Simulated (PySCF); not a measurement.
# H3PO4: NMR shifts at several levels of theory

Aim: compute the NMR shifts of H3PO4 (`O=P(O)(O)O`) at several levels, and see how far they spread and what each costs.

The runs use PySCF 2.14.0, with density-fitted response routines of our own; the level of theory stands in each step. All values are computed, except where a source is named. Atoms are numbered from 0 throughout.

### Step 1. The starting structure

8 atoms, charge 0, multiplicity 1; geometry from: PBE0-D3(BJ)/def2-SVP.

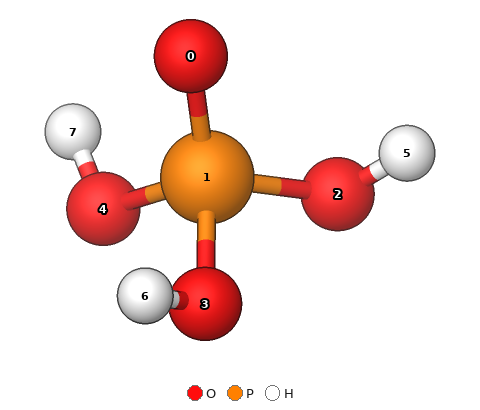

The starting geometry (oxygen red, phosphorus orange, hydrogen white), atoms numbered; sticks join atoms by distance.

### Step 2. Shielding tensors: OPBE/pcSseg-1

The job: settings as JSON, then the geometry in Å.

```
{"job": {"kind": "nmr", "xc": "OPBE", "basis": "pcSseg-1", "pop": false}, "charge": 0, "multiplicity": 1}
O     -1.128652     0.990227     0.631894
P     -0.108682     0.094166     0.052355
O     -0.630484    -0.990208    -1.007647
O      1.077580     0.801096    -0.764070
O      0.702003    -0.823622     1.089685
H     -1.357342    -0.633687    -1.533991
H      1.319366     1.643325    -0.358343
H      0.144341    -1.062457     1.840976
```

With the program's defaults for keys left out, this is: GIAO OPBE/pcSseg-1 NMR shielding, non-relativistic, gas phase.

What it wrote:

```text
coarse grid: 7832 points
cycle   1  E = -643.5049480969  dE =  1.177e+00  |g| = 1.336e+00  |ddm| = 2.844e+00
cycle   2  E = -642.6749304105  dE =  8.300e-01  |g| = 2.431e+00  |ddm| = 2.469e+00
cycle   3  E = -643.7697798951  dE = -1.095e+00  |g| = 5.201e-01  |ddm| = 1.933e+00
cycle   4  E = -643.8218764976  dE = -5.210e-02  |g| = 1.038e-01  |ddm| = 3.928e-01
cycle   5  E = -643.8235065298  dE = -1.630e-03  |g| = 3.463e-02  |ddm| = 8.401e-02
cycle   6  E = -643.8237540396  dE = -2.475e-04  |g| = 7.984e-03  |ddm| = 3.476e-02
cycle   7  E = -643.8237673765  dE = -1.334e-05  |g| = 7.901e-04  |ddm| = 5.856e-03
cycle   8  E = -643.8237674706  dE = -9.407e-08  |g| = 3.138e-04  |ddm| = 5.702e-04
final grid: 72880 points
cycle   9  E = -643.9240028335  dE = -8.010e-05  |g| = 2.451e-02  |ddm| = 4.373e-02
cycle  10  E = -643.9238545341  dE =  1.483e-04  |g| = 3.807e-02  |ddm| = 3.317e-02
cycle  11  E = -643.9240917796  dE = -2.372e-04  |g| = 5.632e-03  |ddm| = 2.318e-02
cycle  12  E = -643.9240975034  dE = -5.724e-06  |g| = 1.814e-03  |ddm| = 4.850e-03
cycle  13  E = -643.9240980933  dE = -5.898e-07  |g| = 4.002e-04  |ddm| = 1.385e-03
cycle  14  E = -643.9240981245  dE = -3.122e-08  |g| = 4.522e-05  |ddm| = 3.155e-04
cycle  15  E = -643.9240981249  dE = -3.569e-10  |g| = 1.188e-05  |ddm| = 3.444e-05
converged SCF energy = -643.9240981249

GIAO shielding tensors (ppm)
atom      isotropic    diamagn.    paramagn.     s11        s22        s33       span
  0 O      160.650     397.250    -236.599    134.386    135.720    211.845     77.460
  1 P      323.909     967.408    -643.499    252.465    254.020    465.241    212.776
  2 O      223.646     389.900    -166.254    188.232    190.408    292.298    104.067
  3 O      222.954     389.964    -167.010    187.612    190.008    291.242    103.630
  4 O      223.101     390.007    -166.905    187.558    188.617    293.130    105.571
  5 H       28.425      30.546      -2.121     21.703     23.572     39.999     18.296
  6 H       28.444      30.598      -2.155     21.729     23.593     40.009     18.280
  7 H       28.417      30.605      -2.188     21.704     23.589     39.958     18.254
```

Wall time 6.6 s (1 thread, shared host).

Shifts follow as δ = σ(reference) − σ, with reference shieldings (ppm) from runs at the same level and on the same kind of geometry: ¹H TMS 31.23, ¹⁷O H2O 332.0, ³¹P H3PO4 323.9. The references are single molecules in the gas phase, so shifts against H2O, NH3, PH3, H3PO4 or CFCl3 are not on the usual liquid scales and can be off by tens of ppm. This molecule is itself the reference for ³¹P, where its shift is zero by definition. Atoms listed in one row are averaged.

```
     atoms                        environment  σ (ppm)  δ (ppm)
H5, H6, H7  hydrogen on an oxygen bonded to P    28.43     2.80
        O0                         P=O oxygen    160.7    171.4
O2, O3, O4              oxygen bonded to P, H    223.2    108.8
        P1           phosphorus bonded to 4 O    323.9      0.0
```

### Step 3. NMR shieldings: B97-D/pcSseg-1

Same as in step 2 but for these lines:

```diff
@@ -1,2 +1,2 @@
-{"job": {"kind": "nmr", "xc": "OPBE", "basis": "pcSseg-1", "pop": false}, "charge": 0, "multiplicity": 1}
+{"job": {"kind": "nmr", "xc": "B97-D", "basis": "pcSseg-1", "pop": false}, "charge": 0, "multiplicity": 1}
 O     -1.128652     0.990227     0.631894
```

With the program's defaults for keys left out, this is: GIAO B97-D/pcSseg-1 NMR shielding, non-relativistic, gas phase.

What it wrote:

```text
coarse grid: 7832 points
cycle   1  E = -643.4565572092  dE =  1.247e+00  |g| = 1.496e+00  |ddm| = 2.848e+00
cycle   2  E = -642.4265847844  dE =  1.030e+00  |g| = 2.706e+00  |ddm| = 2.726e+00
cycle   3  E = -643.7915200770  dE = -1.365e+00  |g| = 5.348e-01  |ddm| = 2.140e+00
cycle   4  E = -643.8447136878  dE = -5.319e-02  |g| = 1.354e-01  |ddm| = 4.194e-01
cycle   5  E = -643.8475269531  dE = -2.813e-03  |g| = 3.544e-02  |ddm| = 9.215e-02
cycle   6  E = -643.8477807974  dE = -2.538e-04  |g| = 8.511e-03  |ddm| = 3.614e-02
cycle   7  E = -643.8477958647  dE = -1.507e-05  |g| = 7.303e-04  |ddm| = 6.762e-03
cycle   8  E = -643.8477959303  dE = -6.568e-08  |g| = 3.869e-04  |ddm| = 5.659e-04
final grid: 72880 points
cycle   9  E = -643.9397629481  dE = -6.500e-05  |g| = 4.477e-03  |ddm| = 2.290e-02
cycle  10  E = -643.9397613920  dE =  1.556e-06  |g| = 4.637e-03  |ddm| = 4.568e-03
cycle  11  E = -643.9397633077  dE = -1.916e-06  |g| = 3.022e-03  |ddm| = 4.511e-03
cycle  12  E = -643.9397649891  dE = -1.681e-06  |g| = 4.482e-04  |ddm| = 2.103e-03
cycle  13  E = -643.9397650216  dE = -3.252e-08  |g| = 1.249e-04  |ddm| = 3.091e-04
cycle  14  E = -643.9397650242  dE = -2.619e-09  |g| = 3.198e-05  |ddm| = 9.406e-05
cycle  15  E = -643.9397650244  dE = -1.627e-10  |g| = 9.457e-06  |ddm| = 2.427e-05
converged SCF energy = -643.9397650244

GIAO shielding tensors (ppm)
atom      isotropic    diamagn.    paramagn.     s11        s22        s33       span
  0 O      161.068     398.825    -237.757    132.619    133.975    216.610     83.991
  1 P      307.817     967.032    -659.215    235.794    237.342    450.314    214.520
  2 O      222.373     390.870    -168.497    185.287    188.454    293.379    108.093
  3 O      221.676     390.935    -169.260    184.851    187.828    292.348    107.497
  4 O      221.809     390.978    -169.169    183.371    187.844    294.213    110.843
  5 H       28.623      30.645      -2.022     21.957     23.861     40.051     18.094
  6 H       28.641      30.698      -2.057     21.983     23.881     40.060     18.078
  7 H       28.615      30.705      -2.090     21.957     23.878     40.009     18.052
```

It took 6.3 s on 1 thread, shared host.

Key values: δ O0 169.3, O2 108.4, P1 0.0, H5 2.78 ppm (means over like atoms).

### Step 4. Shielding tensors: BHandHLYP/pcSseg-1

Same as in step 3 but for these lines:

```diff
@@ -1,2 +1,2 @@
-{"job": {"kind": "nmr", "xc": "B97-D", "basis": "pcSseg-1", "pop": false}, "charge": 0, "multiplicity": 1}
+{"job": {"kind": "nmr", "xc": "BHandHLYP", "basis": "pcSseg-1", "pop": false}, "charge": 0, "multiplicity": 1}
 O     -1.128652     0.990227     0.631894
```

Level: GIAO BHandHLYP/pcSseg-1 NMR shielding, non-relativistic, gas phase.

What it wrote:

```text
coarse grid: 7832 points
cycle   1  E = -643.6828051983  dE =  1.149e+00  |g| = 1.156e+00  |ddm| = 2.742e+00
cycle   2  E = -643.6209153689  dE =  6.189e-02  |g| = 1.315e+00  |ddm| = 1.465e+00
cycle   3  E = -643.9122124870  dE = -2.913e-01  |g| = 1.504e-01  |ddm| = 8.543e-01
cycle   4  E = -643.9157973104  dE = -3.585e-03  |g| = 5.136e-02  |ddm| = 1.117e-01
cycle   5  E = -643.9162419409  dE = -4.446e-04  |g| = 5.084e-03  |ddm| = 2.873e-02
cycle   6  E = -643.9162473540  dE = -5.413e-06  |g| = 1.096e-03  |ddm| = 4.551e-03
final grid: 72880 points
cycle   7  E = -643.9625191786  dE = -8.109e-06  |g| = 1.245e-03  |ddm| = 5.328e-03
cycle   8  E = -643.9625192493  dE = -7.076e-08  |g| = 1.242e-03  |ddm| = 1.518e-03
cycle   9  E = -643.9625195033  dE = -2.539e-07  |g| = 2.786e-04  |ddm| = 8.659e-04
cycle  10  E = -643.9625195184  dE = -1.512e-08  |g| = 6.817e-05  |ddm| = 2.039e-04
cycle  11  E = -643.9625195191  dE = -7.360e-10  |g| = 2.183e-05  |ddm| = 5.349e-05
converged SCF energy = -643.9625195191

GIAO shielding tensors (ppm)
atom      isotropic    diamagn.    paramagn.     s11        s22        s33       span
  0 O      176.820     398.462    -221.642    151.109    152.321    227.028     75.919
  1 P      317.169     963.791    -646.623    247.270    248.643    455.593    208.323
  2 O      233.675     391.542    -157.867    197.885    200.441    302.698    104.812
  3 O      233.020     391.604    -158.584    197.169    200.127    301.763    104.595
  4 O      233.223     391.647    -158.424    196.900    199.289    303.481    106.581
  5 H       28.296      30.143      -1.847     21.101     23.181     40.606     19.505
  6 H       28.317      30.197      -1.880     21.131     23.205     40.615     19.484
  7 H       28.289      30.201      -1.912     21.095     23.204     40.567     19.472
```

Run time: 4 s. Hardware: 1 thread, shared host.

This run: δ O0 158.0, O2 101.5, P1 0.0, H5 3.14 ppm (means over like atoms).

### Step 5. NMR shieldings: LC-wPBE/pcSseg-1

Same as in step 4 but for these lines:

```diff
@@ -1,2 +1,2 @@
-{"job": {"kind": "nmr", "xc": "BHandHLYP", "basis": "pcSseg-1", "pop": false}, "charge": 0, "multiplicity": 1}
+{"job": {"kind": "nmr", "xc": "LC-wPBE", "basis": "pcSseg-1", "pop": false}, "charge": 0, "multiplicity": 1}
 O     -1.128652     0.990227     0.631894
```

Level: GIAO LC-wPBE/pcSseg-1 NMR shielding, non-relativistic, gas phase.

What it wrote:

```text
coarse grid: 7832 points
cycle   1  E = -643.4894372436  dE =  1.164e+00  |g| = 1.249e+00  |ddm| = 2.706e+00
cycle   2  E = -643.4869651541  dE =  2.472e-03  |g| = 1.319e+00  |ddm| = 1.463e+00
cycle   3  E = -643.7619534194  dE = -2.750e-01  |g| = 1.331e-01  |ddm| = 7.711e-01
cycle   4  E = -643.7644431669  dE = -2.490e-03  |g| = 5.929e-02  |ddm| = 9.769e-02
cycle   5  E = -643.7650297451  dE = -5.866e-04  |g| = 6.547e-03  |ddm| = 3.465e-02
cycle   6  E = -643.7650414304  dE = -1.169e-05  |g| = 8.957e-04  |ddm| = 8.196e-03
cycle   7  E = -643.7650417898  dE = -3.594e-07  |g| = 2.700e-04  |ddm| = 1.806e-03
final grid: 72880 points
cycle   8  E = -643.8498338945  dE = -3.375e-05  |g| = 4.302e-03  |ddm| = 1.186e-02
cycle   9  E = -643.8498352040  dE = -1.309e-06  |g| = 1.753e-03  |ddm| = 1.911e-03
cycle  10  E = -643.8498354069  dE = -2.029e-07  |g| = 5.540e-04  |ddm| = 9.236e-04
cycle  11  E = -643.8498354554  dE = -4.850e-08  |g| = 1.829e-04  |ddm| = 4.027e-04
cycle  12  E = -643.8498354631  dE = -7.769e-09  |g| = 5.570e-05  |ddm| = 1.607e-04
cycle  13  E = -643.8498354637  dE = -6.086e-10  |g| = 1.413e-05  |ddm| = 4.447e-05
converged SCF energy = -643.8498354637

GIAO shielding tensors (ppm)
atom      isotropic    diamagn.    paramagn.     s11        s22        s33       span
  0 O      176.311     398.323    -222.012    153.101    154.291    221.541     68.440
  1 P      308.040     966.387    -658.347    236.321    237.779    450.021    213.701
  2 O      234.114     391.296    -157.182    196.300    202.740    303.302    107.002
  3 O      233.473     391.360    -157.888    195.688    202.366    302.364    106.676
  4 O      233.659     391.401    -157.741    195.836    201.087    304.054    108.218
  5 H       28.243      30.356      -2.114     21.196     23.250     40.282     19.085
  6 H       28.263      30.411      -2.148     21.225     23.272     40.291     19.066
  7 H       28.236      30.417      -2.181     21.193     23.272     40.243     19.050
```

Run time: 7.2 s. Hardware: 1 thread, shared host.

In short: δ O0 162.4, O2 105.0, P1 0.0, H5 3.08 ppm (means over like atoms).

### Step 6. NMR shieldings: LDA/pcSseg-2

Same as in step 5 but for these lines:

```diff
@@ -1,2 +1,2 @@
-{"job": {"kind": "nmr", "xc": "LC-wPBE", "basis": "pcSseg-1", "pop": false}, "charge": 0, "multiplicity": 1}
+{"job": {"kind": "nmr", "xc": "LDA", "basis": "pcSseg-2", "pop": false}, "charge": 0, "multiplicity": 1}
 O     -1.128652     0.990227     0.631894
```

Method: GIAO LDA/pcSseg-2 NMR shielding, non-relativistic, gas phase.

What it wrote:

```text
coarse grid: 7832 points
cycle   1  E = -640.6273730642  dE =  1.195e+00  |g| = 1.498e+00  |ddm| = 2.384e+00
cycle   2  E = -639.3315834570  dE =  1.296e+00  |g| = 2.981e+00  |ddm| = 2.707e+00
cycle   3  E = -640.9468843306  dE = -1.615e+00  |g| = 5.384e-01  |ddm| = 2.208e+00
cycle   4  E = -640.9966596958  dE = -4.978e-02  |g| = 1.706e-01  |ddm| = 3.690e-01
cycle   5  E = -641.0011611669  dE = -4.501e-03  |g| = 3.972e-02  |ddm| = 9.078e-02
cycle   6  E = -641.0014817581  dE = -3.206e-04  |g| = 1.096e-02  |ddm| = 3.427e-02
cycle   7  E = -641.0015033166  dE = -2.156e-05  |g| = 1.803e-03  |ddm| = 6.393e-03
cycle   8  E = -641.0015038795  dE = -5.629e-07  |g| = 4.312e-04  |ddm| = 1.124e-03
final grid: 72880 points
cycle   9  E = -640.9800781740  dE = -6.414e-05  |g| = 6.241e-03  |ddm| = 1.666e-02
cycle  10  E = -640.9800639361  dE =  1.424e-05  |g| = 1.104e-02  |ddm| = 7.403e-03
cycle  11  E = -640.9800835622  dE = -1.963e-05  |g| = 2.108e-03  |ddm| = 5.684e-03
cycle  12  E = -640.9800841873  dE = -6.251e-07  |g| = 1.041e-03  |ddm| = 1.676e-03
cycle  13  E = -640.9800843623  dE = -1.750e-07  |g| = 2.169e-04  |ddm| = 6.263e-04
cycle  14  E = -640.9800843712  dE = -8.900e-09  |g| = 3.237e-05  |ddm| = 1.642e-04
cycle  15  E = -640.9800843713  dE = -1.094e-10  |g| = 2.020e-05  |ddm| = 2.227e-05
converged SCF energy = -640.9800843713

GIAO shielding tensors (ppm)
atom      isotropic    diamagn.    paramagn.     s11        s22        s33       span
  0 O      149.804     395.263    -245.459    120.113    121.588    207.711     87.598
  1 P      259.115     960.815    -701.700    184.328    185.793    407.225    222.896
  2 O      207.227     386.846    -179.619    158.201    174.363    289.116    130.915
  3 O      206.400     386.835    -180.435    157.531    173.840    287.828    130.297
  4 O      206.613     386.998    -180.385    157.335    172.498    290.006    132.671
  5 H       27.626      30.287      -2.661     21.382     22.831     38.665     17.283
  6 H       27.645      30.340      -2.695     21.404     22.856     38.675     17.271
  7 H       27.608      30.338      -2.731     21.375     22.831     38.618     17.243
```

It took 16 s on 1 thread, shared host.

In short: δ O0 184.6, O2 127.6, P1 0.0, H5 3.14 ppm (means over like atoms).

### Step 7. Shielding tensors: BLYP/pcSseg-2

Same as in step 6 but for these lines:

```diff
@@ -1,2 +1,2 @@
-{"job": {"kind": "nmr", "xc": "LDA", "basis": "pcSseg-2", "pop": false}, "charge": 0, "multiplicity": 1}
+{"job": {"kind": "nmr", "xc": "BLYP", "basis": "pcSseg-2", "pop": false}, "charge": 0, "multiplicity": 1}
 O     -1.128652     0.990227     0.631894
```

With the program's defaults for keys left out, this is: GIAO BLYP/pcSseg-2 NMR shielding, non-relativistic, gas phase.

What it wrote:

```text
coarse grid: 7832 points
cycle   1  E = -643.8869785506  dE =  1.258e+00  |g| = 1.626e+00  |ddm| = 2.384e+00
cycle   2  E = -642.3498723443  dE =  1.537e+00  |g| = 3.209e+00  |ddm| = 2.954e+00
cycle   3  E = -644.2663561402  dE = -1.916e+00  |g| = 5.596e-01  |ddm| = 2.437e+00
cycle   4  E = -644.3180880950  dE = -5.173e-02  |g| = 2.094e-01  |ddm| = 3.951e-01
cycle   5  E = -644.3252054966  dE = -7.117e-03  |g| = 3.157e-02  |ddm| = 9.528e-02
cycle   6  E = -644.3253953364  dE = -1.898e-04  |g| = 1.046e-02  |ddm| = 2.814e-02
cycle   7  E = -644.3254170381  dE = -2.170e-05  |g| = 1.514e-03  |ddm| = 7.182e-03
cycle   8  E = -644.3254173753  dE = -3.373e-07  |g| = 4.344e-04  |ddm| = 8.832e-04
final grid: 72880 points
cycle   9  E = -644.3106456316  dE = -7.956e-05  |g| = 4.084e-03  |ddm| = 2.096e-02
cycle  10  E = -644.3106399656  dE =  5.666e-06  |g| = 6.775e-03  |ddm| = 5.667e-03
cycle  11  E = -644.3106472412  dE = -7.276e-06  |g| = 2.413e-03  |ddm| = 4.802e-03
cycle  12  E = -644.3106482508  dE = -1.010e-06  |g| = 5.721e-04  |ddm| = 1.604e-03
cycle  13  E = -644.3106483071  dE = -5.626e-08  |g| = 1.632e-04  |ddm| = 3.644e-04
cycle  14  E = -644.3106483112  dE = -4.176e-09  |g| = 3.930e-05  |ddm| = 9.893e-05
cycle  15  E = -644.3106483115  dE = -2.400e-10  |g| = 1.371e-05  |ddm| = 2.306e-05
converged SCF energy = -644.3106483115

GIAO shielding tensors (ppm)
atom      isotropic    diamagn.    paramagn.     s11        s22        s33       span
  0 O      159.225     396.656    -237.431    127.956    129.383    220.336     92.380
  1 P      271.257     959.975    -688.719    197.923    199.366    416.481    218.558
  2 O      209.886     386.654    -176.768    166.596    174.116    288.947    122.351
  3 O      209.077     386.646    -177.569    165.867    173.644    287.721    121.854
  4 O      209.273     386.842    -177.569    165.752    172.234    289.832    124.080
  5 H       28.478      31.024      -2.546     22.288     23.878     39.268     16.980
  6 H       28.496      31.078      -2.581     22.308     23.903     39.277     16.969
  7 H       28.458      31.071      -2.613     22.277     23.878     39.219     16.942
```

It took 19 s on 1 thread, shared host.

In short: δ O0 165.9, O2 115.8, P1 0.0, H5 2.90 ppm (means over like atoms).

### Step 8. Nuclear shieldings: BP86/pcSseg-2

Same as in step 7 but for these lines:

```diff
@@ -1,2 +1,2 @@
-{"job": {"kind": "nmr", "xc": "BLYP", "basis": "pcSseg-2", "pop": false}, "charge": 0, "multiplicity": 1}
+{"job": {"kind": "nmr", "xc": "BP86", "basis": "pcSseg-2", "pop": false}, "charge": 0, "multiplicity": 1}
 O     -1.128652     0.990227     0.631894
```

With the program's defaults for keys left out, this is: GIAO BP86/pcSseg-2 NMR shielding, non-relativistic, gas phase.

What it wrote:

```text
coarse grid: 7832 points
cycle   1  E = -644.0151471784  dE =  1.213e+00  |g| = 1.513e+00  |ddm| = 2.370e+00
cycle   2  E = -642.7688844458  dE =  1.246e+00  |g| = 2.934e+00  |ddm| = 2.650e+00
cycle   3  E = -644.3454857626  dE = -1.577e+00  |g| = 5.340e-01  |ddm| = 2.155e+00
cycle   4  E = -644.3954072851  dE = -4.992e-02  |g| = 1.654e-01  |ddm| = 3.651e-01
cycle   5  E = -644.3996974124  dE = -4.290e-03  |g| = 3.785e-02  |ddm| = 8.866e-02
cycle   6  E = -644.3999853872  dE = -2.880e-04  |g| = 1.044e-02  |ddm| = 3.156e-02
cycle   7  E = -644.4000052858  dE = -1.990e-05  |g| = 1.634e-03  |ddm| = 6.233e-03
cycle   8  E = -644.4000057136  dE = -4.277e-07  |g| = 4.118e-04  |ddm| = 9.369e-04
final grid: 72880 points
cycle   9  E = -644.3912462680  dE = -8.067e-05  |g| = 3.912e-03  |ddm| = 2.061e-02
cycle  10  E = -644.3912391697  dE =  7.098e-06  |g| = 7.274e-03  |ddm| = 5.364e-03
cycle  11  E = -644.3912477373  dE = -8.568e-06  |g| = 1.849e-03  |ddm| = 4.865e-03
cycle  12  E = -644.3912482859  dE = -5.486e-07  |g| = 7.274e-04  |ddm| = 1.271e-03
cycle  13  E = -644.3912483740  dE = -8.808e-08  |g| = 7.390e-05  |ddm| = 3.680e-04
cycle  14  E = -644.3912483746  dE = -6.374e-10  |g| = 4.219e-05  |ddm| = 5.237e-05
cycle  15  E = -644.3912483749  dE = -2.731e-10  |g| = 1.308e-05  |ddm| = 2.502e-05
converged SCF energy = -644.3912483749

GIAO shielding tensors (ppm)
atom      isotropic    diamagn.    paramagn.     s11        s22        s33       span
  0 O      158.658     395.539    -236.881    128.821    130.224    216.927     88.106
  1 P      280.271     960.767    -680.495    207.377    208.812    424.625    217.248
  2 O      211.323     386.509    -175.186    166.378    178.404    289.188    122.809
  3 O      210.532     386.499    -175.967    165.714    177.915    287.968    122.255
  4 O      210.713     386.671    -175.957    165.514    176.582    290.044    124.530
  5 H       28.298      30.677      -2.379     22.046     23.638     39.209     17.163
  6 H       28.316      30.728      -2.412     22.067     23.663     39.220     17.153
  7 H       28.279      30.726      -2.447     22.036     23.640     39.160     17.124
```

It took 19 s on 1 thread, shared host.

In short: δ O0 167.4, O2 115.2, P1 0.0, H5 2.94 ppm (means over like atoms).

### Step 9. NMR shieldings: OPBE/pcSseg-2

Same as in step 8 but for these lines:

```diff
@@ -1,2 +1,2 @@
-{"job": {"kind": "nmr", "xc": "BP86", "basis": "pcSseg-2", "pop": false}, "charge": 0, "multiplicity": 1}
+{"job": {"kind": "nmr", "xc": "OPBE", "basis": "pcSseg-2", "pop": false}, "charge": 0, "multiplicity": 1}
 O     -1.128652     0.990227     0.631894
```

With the program's defaults for keys left out, this is: GIAO OPBE/pcSseg-2 NMR shielding, non-relativistic, gas phase.

What it wrote:

```text
coarse grid: 7832 points
cycle   1  E = -643.8228294085  dE =  1.138e+00  |g| = 1.363e+00  |ddm| = 2.363e+00
cycle   2  E = -642.8694685054  dE =  9.534e-01  |g| = 2.563e+00  |ddm| = 2.385e+00
cycle   3  E = -644.1004802959  dE = -1.231e+00  |g| = 4.953e-01  |ddm| = 1.939e+00
cycle   4  E = -644.1463991437  dE = -4.592e-02  |g| = 1.247e-01  |ddm| = 3.349e-01
cycle   5  E = -644.1488555476  dE = -2.456e-03  |g| = 3.405e-02  |ddm| = 6.818e-02
cycle   6  E = -644.1490907395  dE = -2.352e-04  |g| = 8.536e-03  |ddm| = 2.910e-02
cycle   7  E = -644.1491050885  dE = -1.435e-05  |g| = 1.084e-03  |ddm| = 5.866e-03
cycle   8  E = -644.1491052249  dE = -1.365e-07  |g| = 4.223e-04  |ddm| = 6.874e-04
final grid: 72880 points
cycle   9  E = -644.1512025610  dE = -2.519e-04  |g| = 1.857e-02  |ddm| = 4.099e-02
cycle  10  E = -644.1511068564  dE =  9.570e-05  |g| = 2.986e-02  |ddm| = 2.316e-02
cycle  11  E = -644.1512552010  dE = -1.483e-04  |g| = 4.317e-03  |ddm| = 1.585e-02
cycle  12  E = -644.1512583598  dE = -3.159e-06  |g| = 1.710e-03  |ddm| = 3.439e-03
cycle  13  E = -644.1512588306  dE = -4.708e-07  |g| = 5.889e-04  |ddm| = 1.197e-03
cycle  14  E = -644.1512588982  dE = -6.754e-08  |g| = 5.449e-05  |ddm| = 3.901e-04
cycle  15  E = -644.1512588986  dE = -4.735e-10  |g| = 1.859e-05  |ddm| = 4.142e-05
converged SCF energy = -644.1512588986

GIAO shielding tensors (ppm)
atom      isotropic    diamagn.    paramagn.     s11        s22        s33       span
  0 O      166.050     397.220    -231.170    138.081    139.361    220.708     82.627
  1 P      312.447     962.800    -650.353    241.667    243.059    452.614    210.947
  2 O      218.973     387.655    -168.682    174.846    188.925    293.147    118.301
  3 O      218.231     387.647    -169.416    174.250    188.450    291.992    117.742
  4 O      218.401     387.830    -169.429    173.969    187.262    293.973    120.004
  5 H       28.218      30.556      -2.338     21.799     23.463     39.393     17.594
  6 H       28.238      30.610      -2.372     21.821     23.488     39.404     17.583
  7 H       28.200      30.609      -2.409     21.787     23.468     39.346     17.559
```

It took 19 s on 1 thread, shared host.

This run: δ O0 163.2, O2 110.7, P1 0.0, H5 2.98 ppm (means over like atoms).

(Part 1 of 2 ends here.)
